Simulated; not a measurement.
**Single-point calculation of Eu3Si**

System: Eu3Si (Pm-3m, 4 atoms in the cell).
Method: DFT PBE, spin-orbit coupling, plane waves, PAW.

The structure was built on a prototype by a generator; it need not be a known phase. The run did not end well. Figures and captions count atoms from 1; the log counts them from 0 in places.

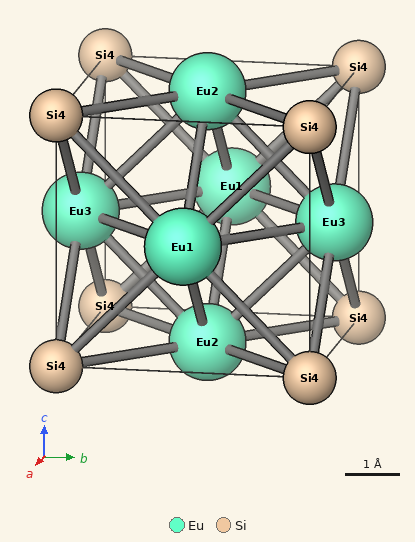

The structure (ball-and-stick view of the cell of the calculation, seen slightly off an axis; atoms are numbered from 1 in the order of the input). An atom can appear more than once, as a periodic image. Near neighbours in the periodic cell (some may lie outside the picture): Eu has 8 Eu at 3.42 Å and 4 Si at 3.42 Å; Si has 12 Eu at 3.42 Å.

What the run reported

| quantity | value |
| --- | --- |
| outcome | stopped at the time limit |
| space group (tolerance 0.01 Å) | Pm-3m (221) |
| hardware | 2 threads of Arm Neoverse V2, 24 GiB of memory available, shared host |
| wall time | 3.5 min (CPU time 7.1 min) |
| peak memory | 1.4 GiB |

The run was cut off by its time limit, so the output is incomplete. The program warns: the SCF threshold is looser than advised for the printed stress.

The input
```yaml
crystal:
  lattice:
    - [4.8379082843, 0.0, 0.0]
    - [0.0, 4.8379082843, 0.0]
    - [0.0, 0.0, 4.8379082843]
  atoms:
    - { symbol: Eu, position: [0.0, 0.5, 0.5], spin: 7.0, spin_axis: [0.0, 0.0, 1.0] }
    - { symbol: Eu, position: [0.5, 0.5, 0.0], spin: 7.0, spin_axis: [0.0, 0.0, 1.0] }
    - { symbol: Eu, position: [0.5, 0.0, 0.5], spin: 7.0, spin_axis: [0.0, 0.0, 1.0] }
    - { symbol: Si, position: [0.0, 0.0, 0.0] }
basis:
  ecutwfc: 420
  ecutrho_ratio: 4
kpoints:
  mp_grid: { grid: [8, 8, 8] }
hamiltonian:
  xc: pbe
scf:
  occupations: { method: gaussian, width: 0.05 }
output:
  forces: true
  stress: true
  eigenvalues: true
  populations: true
  hubbard: { sites: [{ species: Eu, l: f }] }
  dos: { projected: true, de: 0.02 }
  write_density: true
  write_potential: true
  elf: true
  volumetric_format: npy
magnetization:
  noncollinear: true
  spin_orbit: true
```

Launched with:
```bash
dft run input.yaml --threads 2 --pin off --max-ram 2662MiB --backend cpu --events-out ev --progress --plain --runs-dir out
```

What the program printed
```
Warning: output.stress: scf.convergence.dr2_threshold = 1e-7 eV (the SCF's general default) is looser than the 4e-10 eV advised for a printed stress (1e-10 eV for each atom of the cell: 4). What an SCF threshold leaves in a stress goes as its square root, and in the free energy as the threshold itself, and one threshold admits the most on a small cell: of the crystals measured, under no hybrid functional and no lock of the moments, on runs that ended without the residual-converged pass, on stresses that held no estimate of that error, the worst erred by over 100 MPa in a component at 1e-7 eV an atom and by under 5 at 1e-10. Set scf.convergence.dr2_threshold to 4e-10 eV or tighter. The threshold is an SCF's pass mark: one that does not reach it within its budget of iterations ends unconverged, or closes short of it on a stop that the run arms, and scf.convergence.dr2_threshold's page says what that costs each kind of run
Eu: projections on atomic orbitals take those of the free atom [Kr 4d10] 4f7 5s2 5p6 5d0 6s2, of charge +0.00 (hamiltonian.pseudopotentials.projection_atoms); the dataset's partial waves leave at most 9.9e-4 of an orbital's norm unspanned inside its sphere
band count auto-derived: 94, from the close of a first SCF at 66 (N_el = 55.0; filled up to band 55; 66 by the electrons, moments and atoms)
Engine: dft, aarch64-unknown-linux-gnu
Pseudopotentials: kind: paw_fr
Pseudopotential: Eu, paw_fr, valence charge 17, recommended cutoff 420 eV (normal), Eu.paw#standard-fr
Pseudopotential: Si, paw_fr, valence charge 4, recommended cutoff 420 eV (normal), Si.paw#standard-fr
Functional definition: PBE
  parameter kappa = 0.804
  parameter beta = 0.06672455060314922
  exchange = pbe_x(kappa = kappa, mu = beta*pi^2/3)
  correlation = pbe_c(beta = beta)
Crystal: 4 atoms, lattice volume = 113.233 Å³
Basis set: ecut = 420 eV, 2205 PW (Γ), exchange–correlation on 72×72×72 points (8 copies of the dense FFT grid, shifted against one another)
Bands: 66, of which v1, the nominal top of the filled ones, is band 55 counted from 1 (54 counted from 0)
Symmetry: 8 space group operations + 8 with time reversal
Magnetic group: BNS 123.345 (UNI 1005), of the structure as read, at distance tolerance 4.8e-5 Å
k-points: 75 of 512 (time reversal used)
Projection manifold: j_resolved (fully-relativistic pseudo-atomic orbitals)
Non-local potential: Eu, projectors of the file, l = 0: 3, l = 1: 4, l = 2: 4, l = 3: 6
Non-local potential: Si, projectors of the file, l = 0: 2, l = 1: 4, l = 2: 4
PAW form: soft (Blöchl's): semilocal exchange-correlation on the pseudo side does not see the compensation charge
PAW one-centre angular grid: Eu, 590 points (default); XC on 64 Gauss nodes
PAW one-centre angular grid: Si, 110 points (default); XC on 64 Gauss nodes
Initial density: superposition of atomic densities (chi_scale 0.1, normalization cell)
Starting moments: Σ|m| = 21 μB on 3 of 4 sites
Initial wavefunctions: pseudopotential atomic-orbital guess
Functional: x = pbe(κ = 0.804, μ = 0.2195149727645171), c = pbe(β = 0.06672455060314922)
SCF iter   1: F=—  HF=-26957.190449 eV  |F-HF|=—  |Δ(HF+E_count)|=         —  Δρ=5.46e-1  dr2=3.69e0  dr2_m=7.74e1  ethr=3.10e-3  |M|=2.22e1 ∫|m|=2.26e1 μB  |m|>n=0.0e0 m-floor=0.0e0 τ_xc=0.0e0 mc-row=0.0e0  β_m=1.00  ⟨swp⟩=6.4  Hψ=28398  notcnv=0
preconditioner: auto → Kerker (q_TF=auto, 2.419 Å⁻¹)  [metal: Δε(μ)=0.007 eV  Ē_g=9.291 eV  σ=0.050 eV  W_gap=0.08  n_scr=26 (ndim 8)  ℏωp=24.4 eV  f_vac=0.000  D(μ)=3.40/eV (n_scr^D=26)]
spin=Noncollinear: Kerker preconditioning applied to the charge; magnetization (m_x, m_y, m_z) channels mix plain (no charge-response kernel on spin).
SCF iter   2: F=—  HF=-26938.351933 eV  |F-HF|=—  |Δ(HF+E_count)|=    1.88e1  Δρ=4.77e-2  dr2=2.00e-1  dr2_m=5.92e-1  ethr=3.10e-3  |M|=2.16e1 ∫|m|=2.21e1 μB  |m|>n=3.7e-3 m-floor=3.7e-3 τ_xc=3.1e-3 mc-row=3.7e-3  β_m=1.00  ⟨swp⟩=5.8  Hψ=16988  notcnv=0  defer=344
SCF iter   3: F=—  HF=-26949.883740 eV  |F-HF|=—  |Δ(HF+E_count)|=    1.15e1  Δρ=2.50e-2  dr2=5.40e-1  dr2_m=7.96e-2  ethr=3.64e-4  |M|=2.16e1 ∫|m|=2.21e1 μB  |m|>n=1.7e-3 m-floor=2.1e-3 τ_xc=5.0e-3 mc-row=2.1e-3  β_m=1.00  ⟨swp⟩=5.9  Hψ=13848  notcnv=0  defer=317
SCF iter   4: F=—  HF=-26956.160264 eV  |F-HF|=—  |Δ(HF+E_count)|=    6.28e0  Δρ=1.84e-1  dr2=3.01e1  dr2_m=8.00e0  ethr=3.64e-4  |M|=1.94e1 ∫|m|=1.97e1 μB  |m|>n=1.2e-3 m-floor=1.2e-3 τ_xc=5.8e-3 mc-row=1.2e-3  β_m=0.30  ⟨swp⟩=8.5  Hψ=16612  notcnv=0  defer=341
SCF iter   5: F=—  HF=-26960.189318 eV  |F-HF|=—  |Δ(HF+E_count)|=    4.03e0  Δρ=6.41e-2  dr2=2.13e0  dr2_m=1.07e0  ethr=3.64e-4  |M|=2.17e1 ∫|m|=2.21e1 μB  |m|>n=6.4e-5 m-floor=6.4e-5 τ_xc=8.0e-3 mc-row=6.4e-5  β_m=1.00  ⟨swp⟩=9.7  Hψ=22721  notcnv=0  defer=224
SCF iter   6: F=—  HF=-26961.940008 eV  |F-HF|=—  |Δ(HF+E_count)|=    1.75e0  Δρ=4.08e-2  dr2=1.49e0  dr2_m=2.85e-1  ethr=3.64e-4  |M|=2.17e1 ∫|m|=2.20e1 μB  |m|>n=0.0e0 m-floor=0.0e0 τ_xc=7.1e-3 mc-row=0.0e0  β_m=1.00  ⟨swp⟩=5.7  Hψ=11444  notcnv=0  defer=235
SCF iter   7: F=—  HF=-26963.286497 eV  |F-HF|=—  |Δ(HF+E_count)|=    1.35e0  Δρ=3.20e-2  dr2=9.09e-1  dr2_m=1.68e-1  ethr=3.64e-4  |M|=2.16e1 ∫|m|=2.20e1 μB  |m|>n=0.0e0 m-floor=0.0e0 τ_xc=6.7e-3 mc-row=0.0e0  β_m=0.30  ⟨swp⟩=5.1  Hψ=10391  notcnv=0  defer=224
Mixer restart at iter 7: flushing history
spin-set hold released at iteration 7 (site moments contracting): the magnetisation degrees of freedom join the quasi-Newton model from the next iteration; the mixer history was flushed
SCF iter   8: F=—  HF=-26963.612515 eV  |F-HF|=—  |Δ(HF+E_count)|=   3.26e-1  Δρ=1.74e-2  dr2=9.65e-2  dr2_m=7.89e-2  ethr=3.64e-4  |M|=2.13e1 ∫|m|=2.17e1 μB  |m|>n=0.0e0 m-floor=0.0e0 τ_xc=6.5e-3 mc-row=0.0e0  β_m=0.31  ⟨swp⟩=5.6  Hψ=12956  notcnv=0  defer=223
SCF iter   9: F=—  HF=-26963.824627 eV  |F-HF|=—  |Δ(HF+E_count)|=   2.12e-1  Δρ=1.28e-2  dr2=1.49e-1  dr2_m=1.77e-2  ethr=1.75e-4  |M|=2.15e1 ∫|m|=2.19e1 μB  |m|>n=0.0e0 m-floor=0.0e0 τ_xc=7.0e-3 mc-row=0.0e0  β_m=0.27  ⟨swp⟩=4.4  Hψ=11747  notcnv=0  defer=221
SCF iter  10: F=—  HF=-26963.978412 eV  |F-HF|=—  |Δ(HF+E_count)|=   1.54e-1  Δρ=8.73e-3  dr2=2.43e-2  dr2_m=1.98e-2  ethr=1.75e-4  |M|=2.15e1 ∫|m|=2.18e1 μB  |m|>n=0.0e0 m-floor=0.0e0 τ_xc=7.3e-3 mc-row=0.0e0  β_m=0.35  ⟨swp⟩=4.1  Hψ=10908  notcnv=0  defer=221
SCF iter  11: F=—  HF=-26964.019327 eV  |F-HF|=—  |Δ(HF+E_count)|=   4.09e-2  Δρ=6.13e-3  dr2=1.40e-2  dr2_m=9.74e-3  ethr=4.43e-5  |M|=2.15e1 ∫|m|=2.18e1 μB  |m|>n=0.0e0 m-floor=0.0e0 τ_xc=7.7e-3 mc-row=0.0e0  β_m=0.67  ⟨swp⟩=3.2  Hψ=9763  notcnv=0  defer=223
SCF iter  12: F=—  HF=-26964.021311 eV  |F-HF|=—  |Δ(HF+E_count)|=   1.98e-3  Δρ=2.90e-3  dr2=4.89e-3  dr2_m=2.19e-3  ethr=2.54e-5  |M|=2.15e1 ∫|m|=2.18e1 μB  |m|>n=0.0e0 m-floor=0.0e0 τ_xc=8.2e-3 mc-row=0.0e0  β_m=0.84  ⟨swp⟩=3.2  Hψ=6516  notcnv=0  defer=221
SCF iter  13: F=—  HF=-26964.021343 eV  |F-HF|=—  |Δ(HF+E_count)|=   3.14e-5  Δρ=4.94e-4  dr2=2.54e-4  dr2_m=6.07e-5  ethr=8.90e-6  |M|=2.15e1 ∫|m|=2.19e1 μB  |m|>n=0.0e0 m-floor=0.0e0 τ_xc=8.5e-3 mc-row=0.0e0  β_m=0.81  ⟨swp⟩=3.0  Hψ=8488  notcnv=0  defer=217
SCF iter  14: F=—  HF=-26964.021352 eV  |F-HF|=—  |Δ(HF+E_count)|=   8.75e-6  Δρ=1.73e-4  dr2=3.71e-5  dr2_m=7.44e-6  ethr=4.61e-7  |M|=2.15e1 ∫|m|=2.19e1 μB  |m|>n=0.0e0 m-floor=0.0e0 τ_xc=8.5e-3 mc-row=0.0e0  β_m=0.91  ⟨swp⟩=3.1  Hψ=9956  notcnv=0  defer=210
SCF iter  15: F=—  HF=-26964.021434 eV  |F-HF|=—  |Δ(HF+E_count)|=   8.27e-5  Δρ=2.81e-5  dr2=2.21e-6  dr2_m=1.48e-7  ethr=6.74e-8  |M|=2.15e1 ∫|m|=2.19e1 μB  |m|>n=0.0e0 m-floor=0.0e0 τ_xc=8.5e-3 mc-row=0.0e0  β_m=0.91  ⟨swp⟩=3.3  Hψ=9012  notcnv=0  defer=213
SCF iter  16: F=—  HF=-26964.021435 eV  |F-HF|=—  |Δ(HF+E_count)|=   9.68e-7  Δρ=1.67e-5  dr2=3.34e-7  dr2_m=2.87e-8  ethr=4.01e-9  |M|=2.15e1 ∫|m|=2.19e1 μB  |m|>n=0.0e0 m-floor=0.0e0 τ_xc=8.6e-3 mc-row=0.0e0  β_m=0.96  ⟨swp⟩=4.2  Hψ=12701  notcnv=0  defer=209
```

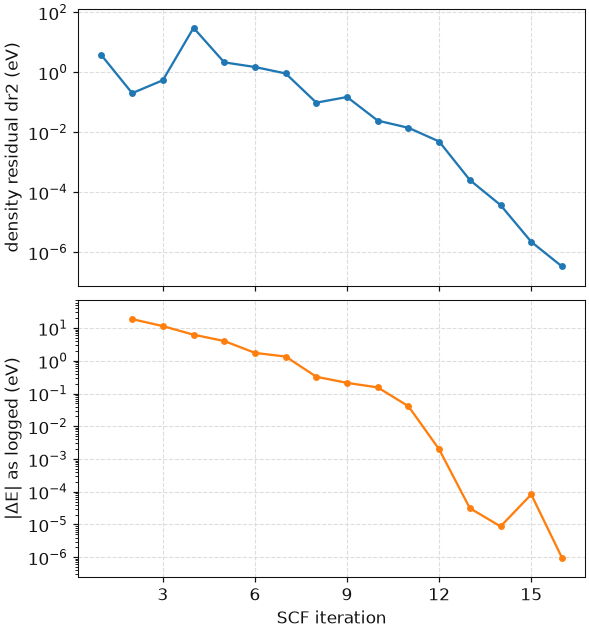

Convergence of the self-consistent field: density residual dr2 and size of the energy change against the SCF iteration. The run ended after 16 iterations.
